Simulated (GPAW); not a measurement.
Two runs on WSeS (2H monolayer (Janus)).

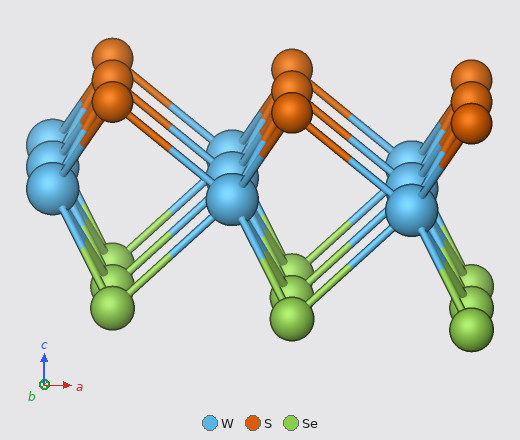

The structure (tungsten blue, sulfur orange, selenium green). 3×3×1 cells are drawn.

The cell holds 3 atoms: 1 W, 1 S and 1 Se. Cell: a = 3.251 Å, b = 3.251 Å, c = 14.600 Å, α = 90.0°, β = 90.0°, γ = 120.0°. Vacuum lies along c.

```xyz
3
Lattice="3.2510 0.0000 0.0000 -1.6255 2.8154 0.0000 0.0000 0.0000 14.6000" Properties=species:S:1:pos:R:3
W     0.0000    1.8770    7.3586
S     1.6255    0.9385    8.8967
Se    1.6255    0.9385    5.6447
```

The structure was relaxed with PBE. The runs that relaxed it are not among those shown. Spin-orbit coupling is left out unless a run names it.

The first (GPAW, one-shot HSE06 on PBE, PAW, 9×9×1 mesh, static) moved the gap on the mesh from 1.70 eV to 2.21 eV.

Q: What gap does the second give (GPAW, G0W0 on PBE, PAW, 9×9×1 mesh, 65 bands, screening to 36 eV, full frequency, Hilbert transform)?

2.67 eV, that is +0.46 eV from the first. The hybrid holds a fixed share of exchange, while G0W0 computes the screening of this system.

These stock PAW sets were not made for GW; the filled d or f shell of Se and W lies in the frozen core, which bears on start and correction.

In the G0W0 run levels were corrected at 2 k points alone, so a gap called «on the mesh» is the least over those, and an edge elsewhere would be missed.

Measured cost of this study's runs, whether or not they are used above (GPAW, WSeS, 3 atoms, cutoff 450 eV), all on 4 MPI ranks of Arm Neoverse V1, shared host:

| run | level | k-mesh | bands | screening cutoff | frequencies | wall time |
| --- | --- | --- | --- | --- | --- | --- |
| SCF | PBE | 12×12×1 | – | – | – | 8.5 s |
| states at fixed density | PBE | 9×9×1 | 151 | – | – | 46 s |
| G0W0 | PBE | 9×9×1 | 65 | 36 eV | full frequency | 49 s |
| hybrid levels | HSE06 on PBE | 9×9×1 | – | – | – | 4.3 s |

Each time is that of one step. Some steps read the files of earlier runs, which need not all be listed here.

[Paths, hosts, dates, memory and timing lines, banners, echoed tables and standing remarks are left out of the program output.]

[Logs are printed without paths, hosts, clocks, repeated set-up lines and the standing remarks that a program may print on its own settings, such as how far it seeks lower states.]

[Runs of the session that timed out or met a known fault of the program may be left out.]

[Hosts, paths, dates, database ids (printed as entryN), source tags and the programs' standing remarks are cut or masked in the printed files.]
